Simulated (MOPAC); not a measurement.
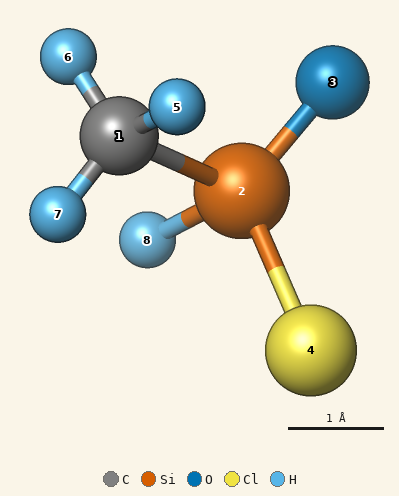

Fig. 1: The structure as given in the input (ball-and-stick view, seen at a tilt; atoms are numbered from 1 in the order of the input). Bond lengths as drawn: Cl–Si 2.05 Å, C–H 1.08 Å, C–Si 2.01 Å, H–Si 1.47 Å and O–Si 1.52 Å.

CH4ClOSi: energy and gradient calculation

System: CH4ClOSi, multiplicity 2, SMILES C[SiH]([O])Cl.
Method: PM3, unrestricted (MOPAC 23.2.5).

The geometry comes from this level: GFN2-xTB.

### Input file (run.mop)
```
bonds doublet gradients disp 1scf pm3 aux(precision=9) threads=1


C     -0.275820 +1     0.976080 +1     0.028490 +1
Si     0.450930 +1    -0.889860 +1    -0.093610 +1
O      1.861510 +1    -0.912950 +1     0.471140 +1
Cl    -1.041220 +1    -1.854960 +1     0.934670 +1
H     -0.206220 +1     1.245660 +1     1.070850 +1
H      0.380880 +1     1.575690 +1    -0.580930 +1
H     -1.294070 +1     0.981570 +1    -0.327360 +1
H      0.124020 +1    -1.121230 +1    -1.503250 +1
```

Launch command:
```bash
mopac run.mop
```

### Log
```
MOPAC v23.2.5
PM3 CALCULATION RESULTS

 *  PM3        - The PM3 Hamiltonian to be used
 *  DOUBLET    - SPIN STATE DEFINED AS A DOUBLET
 *  1SCF       - DO 1 SCF AND THEN STOP
 *  THREADS=1  - MULTI-THREADING NOT USED
 *  AUX        - OUTPUT AUXILIARY INFORMATION
 *  GRADIENTS  - ALL GRADIENTS TO BE PRINTED
 *  DISP       - PRINT DISPERSION AND HYDROGEN BOND ENERGIES
 *  BONDS      - FINAL BOND-ORDER MATRIX TO BE PRINTED
bonds doublet gradients disp 1scf pm3 aux(precision=9) threads=1

   ATOM   CHEMICAL          X               Y               Z
  NUMBER   SYMBOL      (ANGSTROMS)     (ANGSTROMS)     (ANGSTROMS)

     1       C         -0.27582000  *   0.97608000  *   0.02849000  *
     2      Si          0.45093000  *  -0.88986000  *  -0.09361000  *
     3       O          1.86151000  *  -0.91295000  *   0.47114000  *
     4      Cl         -1.04122000  *  -1.85496000  *   0.93467000  *
     5       H         -0.20622000  *   1.24566000  *   1.07085000  *
     6       H          0.38088000  *   1.57569000  *  -0.58093000  *
     7       H         -1.29407000  *   0.98157000  *  -0.32736000  *
     8       H          0.12402000  *  -1.12123000  *  -1.50325000  *

          CARTESIAN COORDINATES

    NO.       ATOM           X           Y           Z

     1         C         -0.2758      0.9761      0.0285
     2        Si          0.4509     -0.8899     -0.0936
     3         O          1.8615     -0.9130      0.4711
     4        Cl         -1.0412     -1.8550      0.9347
     5         H         -0.2062      1.2457      1.0709
     6         H          0.3809      1.5757     -0.5809
     7         H         -1.2941      0.9816     -0.3274
     8         H          0.1240     -1.1212     -1.5032

           Empirical Formula: C H4 O Si Cl  =     8 atoms

      MOLECULAR POINT GROUP   :   C1

 DOUBLET STATE CALCULATION

          UHF CALCULATION, NO. OF ALPHA ELECTRONS =   13
                           NO. OF BETA  ELECTRONS =   12

 -------------------------------------------------------------------------------
 bonds doublet gradients disp 1scf pm3 aux(precision=9) threads=1

     1SCF WAS SPECIFIED, SO BFGS WAS NOT USED
     SCF FIELD WAS ACHIEVED

                              PM3 CALCULATION

          FINAL HEAT OF FORMATION =        -62.24412 KCAL/MOL =    -260.42941 KJ/MOL

          TOTAL ENERGY            =     -19913.60704 KCAL/MOL = ELECTRONIC ENERGY + CORE-CORE REPULSION
          ENERGY OF ATOMS         =      19851.36292 KCAL/MOL
                              SUM =        -62.24412 KCAL/MOL
          DISPERSION ENERGY       =          0.00000 KCAL/MOL
                              SUM =        -62.24412 KCAL/MOL = FINAL HEAT OF FORMATION

          TOTAL ENERGY            =       -863.53573 EV
          ELECTRONIC ENERGY       =      -2151.04123 EV
          CORE-CORE REPULSION     =       1287.50550 EV
          COSMO AREA              =        117.29 SQUARE ANGSTROMS
          COSMO VOLUME            =        107.45 CUBIC ANGSTROMS

          GRADIENT NORM           =        138.90811          =       49.11143 PER ATOM
          IONIZATION POTENTIAL    =          9.900778 EV
          ALPHA SOMO LUMO (EV)    =        -10.050 -0.087
          BETA  SOMO LUMO (EV)    =         -9.901 -1.657
          NO. OF ALPHA ELECTRONS  =         13
          NO. OF BETA  ELECTRONS  =         12
          MOLECULAR WEIGHT        =         95.5805         POINT GROUP:  C1

          MOLECULAR DIMENSIONS (Angstroms)

            Atom       Atom       Distance
            H     6   Cl     4     4.01108
            H     7    O     3     3.67957
            H     8    H     5     3.30412

          SCF CALCULATIONS        =          1

          WALL-CLOCK TIME         =      0.016 SECONDS
          COMPUTATION TIME        =      0.019 SECONDS

          LARGEST ATOMIC GRADIENTS

          Atom     Label                     Cartesian Gradients           Cartesian Coordinates       |Gradient|
                                           X          Y          Z        X          Y          Z

             2      Si                  90.380    -34.436     29.181    0.45093   -0.88986   -0.09361    101.024
             3       O                 -79.986      8.423    -30.963    1.86151   -0.91295    0.47114     86.183
             1       C                 -17.044     23.640     -0.154   -0.27582    0.97608    0.02849     29.144
             4      Cl                   5.014     12.955    -10.321   -1.04122   -1.85496    0.93467     17.306
             8       H                  -5.904      7.765     12.716    0.12402   -1.12123   -1.50325     16.027
             6       H                  -1.173     -9.944      4.473    0.38088    1.57569   -0.58093     10.967
             5       H                   2.937     -6.779     -6.549   -0.20622    1.24566    1.07085      9.873
             7       H                   5.776     -1.624      1.615   -1.29407    0.98157   -0.32736      6.214

       FINAL  POINT  AND  DERIVATIVES

   PARAMETER     ATOM    TYPE            VALUE        GRADIENT
      1          1  C    CARTESIAN X    -0.275820    -17.043623  KCAL/ANGSTROM
      2          1  C    CARTESIAN Y     0.976080     23.639715  KCAL/ANGSTROM
      3          1  C    CARTESIAN Z     0.028490     -0.153605  KCAL/ANGSTROM
      4          2 Si    CARTESIAN X     0.450930     90.379933  KCAL/ANGSTROM
      5          2 Si    CARTESIAN Y    -0.889860    -34.436163  KCAL/ANGSTROM
      6          2 Si    CARTESIAN Z    -0.093610     29.181440  KCAL/ANGSTROM
      7          3  O    CARTESIAN X     1.861510    -79.986325  KCAL/ANGSTROM
      8          3  O    CARTESIAN Y    -0.912950      8.423471  KCAL/ANGSTROM
      9          3  O    CARTESIAN Z     0.471140    -30.963195  KCAL/ANGSTROM
     10          4 Cl    CARTESIAN X    -1.041220      5.013924  KCAL/ANGSTROM
     11          4 Cl    CARTESIAN Y    -1.854960     12.954960  KCAL/ANGSTROM
     12          4 Cl    CARTESIAN Z     0.934670    -10.320526  KCAL/ANGSTROM
     13          5  H    CARTESIAN X    -0.206220      2.937258  KCAL/ANGSTROM
     14          5  H    CARTESIAN Y     1.245660     -6.779355  KCAL/ANGSTROM
     15          5  H    CARTESIAN Z     1.070850     -6.548548  KCAL/ANGSTROM
     16          6  H    CARTESIAN X     0.380880     -1.173322  KCAL/ANGSTROM
     17          6  H    CARTESIAN Y     1.575690     -9.944224  KCAL/ANGSTROM
     18          6  H    CARTESIAN Z    -0.580930      4.473416  KCAL/ANGSTROM
     19          7  H    CARTESIAN X    -1.294070      5.776381  KCAL/ANGSTROM
     20          7  H    CARTESIAN Y     0.981570     -1.623839  KCAL/ANGSTROM
     21          7  H    CARTESIAN Z    -0.327360      1.615292  KCAL/ANGSTROM
     22          8  H    CARTESIAN X     0.124020     -5.904226  KCAL/ANGSTROM
     23          8  H    CARTESIAN Y    -1.121230      7.765436  KCAL/ANGSTROM
     24          8  H    CARTESIAN Z    -1.503250     12.715727  KCAL/ANGSTROM

   ATOM   CHEMICAL          X               Y               Z
  NUMBER   SYMBOL      (ANGSTROMS)     (ANGSTROMS)     (ANGSTROMS)

     1       C         -0.27582000  *   0.97608000  *   0.02849000  *
     2      Si          0.45093000  *  -0.88986000  *  -0.09361000  *
     3       O          1.86151000  *  -0.91295000  *   0.47114000  *
     4      Cl         -1.04122000  *  -1.85496000  *   0.93467000  *
     5       H         -0.20622000  *   1.24566000  *   1.07085000  *
     6       H          0.38088000  *   1.57569000  *  -0.58093000  *
     7       H         -1.29407000  *   0.98157000  *  -0.32736000  *
     8       H          0.12402000  *  -1.12123000  *  -1.50325000  *

                             CARTESIAN COORDINATES

   1    C       -0.275820000     0.976080000     0.028490000
   2   Si        0.450930000    -0.889860000    -0.093610000
   3    O        1.861510000    -0.912950000     0.471140000
   4   Cl       -1.041220000    -1.854960000     0.934670000
   5    H       -0.206220000     1.245660000     1.070850000
   6    H        0.380880000     1.575690000    -0.580930000
   7    H       -1.294070000     0.981570000    -0.327360000
   8    H        0.124020000    -1.121230000    -1.503250000

           Empirical Formula: C H4 O Si Cl  =     8 atoms

      MOLECULAR POINT GROUP   :   C1

          ALPHA EIGENVALUES
 -54.86409 -34.01339 -29.36097 -16.15534 -15.23800 -14.70133 -14.23449 -13.57650
 -13.05747 -11.33957 -10.94548 -10.35638 -10.04998  -0.08739   0.75092   1.19631
   2.09314   3.96263   4.31320   4.37760

           BETA EIGENVALUES
 -54.91192 -33.62700 -28.95147 -15.61595 -14.73858 -14.47436 -13.27297 -12.67954
 -11.92975 -10.70478 -10.12087  -9.90078  -1.65713   0.12975   1.20352   1.74558
   2.50538   4.09912   4.48311   4.54818

              NET ATOMIC CHARGES AND DIPOLE CONTRIBUTIONS

  ATOM NO.   TYPE          CHARGE      No. of ELECS.   s-Pop       p-Pop
    1          C          -0.225233        4.2252     1.16733     3.05790
    2         Si           0.898192        3.1018     0.91618     2.18563
    3          O          -0.375460        6.3755     1.84481     4.53065
    4         Cl          -0.377786        7.3778     1.97020     5.40759
    5          H           0.062311        0.9377     0.93769
    6          H           0.053757        0.9462     0.94624
    7          H           0.068266        0.9317     0.93173
    8          H          -0.104048        1.1040     1.10405
 DIPOLE           X         Y         Z       TOTAL
 POINT-CHG.     0.326     1.779    -2.166     2.822
 HYBRID         0.419     0.001     0.018     0.419
 SUM            0.745     1.780    -2.148     2.887

          ATOMIC ORBITAL ELECTRON POPULATIONS

     Atom    s        px        py        pz
    1  C   1.16733   1.01766   1.01353   1.02671
    2 Si   0.91618   0.61821   0.79125   0.77616
    3  O   1.84481   1.52670   1.39510   1.60884
    4 Cl   1.97020   1.67354   1.87670   1.85734
    5  H   0.93769
    6  H   0.94624
    7  H   0.93173
    8  H   1.10405

                    (SZ)    =    0.500000
                    (S**2)  =    0.808813

          ATOMIC ORBITAL SPIN POPULATIONS

    Atom   Total    s     px     py     pz
         Atomic
    1  C  0.3621  0.043  0.053  0.238  0.029
    2 Si -0.3147 -0.062 -0.035 -0.133 -0.086
    3  O  0.8383 -0.000  0.086  0.504  0.248
    4 Cl -0.0154 -0.000  0.001 -0.010 -0.006
    5  H -0.0205 -0.020
    6  H -0.0205 -0.020
    7  H -0.0195 -0.019
    8  H  0.1901  0.190

          BONDING CONTRIBUTION OF EACH ALPHA M.O.

  0.0829  0.3637  0.9158  0.7372  0.5814  0.8217  0.5714  0.6450  0.6797  0.4423
  0.4207  0.1496  0.3248 -1.0735 -0.9387 -0.8951 -0.8623 -1.0057 -0.9811 -0.9798

          BONDING CONTRIBUTION OF EACH BETA  M.O.

  0.0814  0.3671  0.9313  0.7911  0.8336  0.9290  0.6122  0.7169  0.7813  0.2722
  0.2969  0.4846 -0.4894 -1.0037 -0.9158 -0.8394 -0.8830 -1.0116 -0.9778 -0.9769

            (VALENCIES)   BOND ORDERS

     1  C     (3.968)     5  H 0.984     6  H 0.982     7  H 0.981     2 Si 0.791     3  O 0.027     4 Cl 0.024

     2 Si     (3.708)     3  O 1.177     8  H 0.861     4 Cl 0.806     1  C 0.791

     3  O     (2.074)     2 Si 1.177     4 Cl 0.067     1  C 0.027     8  H 0.021

     4 Cl     (0.922)     2 Si 0.806     3  O 0.067     1  C 0.024     8  H 0.015

     5  H     (0.996)     1  C 0.984

     6  H     (0.997)     1  C 0.982

     7  H     (0.995)     1  C 0.981

     8  H     (0.989)     2 Si 0.861     3  O 0.021     4 Cl 0.015

 *                    *
 * JOB ENDED NORMALLY *
 *                    *

 TOTAL JOB TIME:             0.02 SECONDS

 == MOPAC DONE ==
```

### Key numbers

| quantity | value |
| --- | --- |
| outcome | converged |
| total energy | −31.734353 hartree |
| dispersion energy | 0.000000 hartree |
| heat of formation | −62.24 kcal/mol |
| basis functions | 20 |
| largest force | 4.381 eV/Å |
| ⟨S²⟩ | 0.809 |
| dipole moment | 2.89 D |
| hardware | 1 thread of Arm Neoverse N1, 54 GiB of memory available, shared host |
| peak memory | 0.072 GiB |

### Remarks

MOPAC's energies along a path are heats of formation.
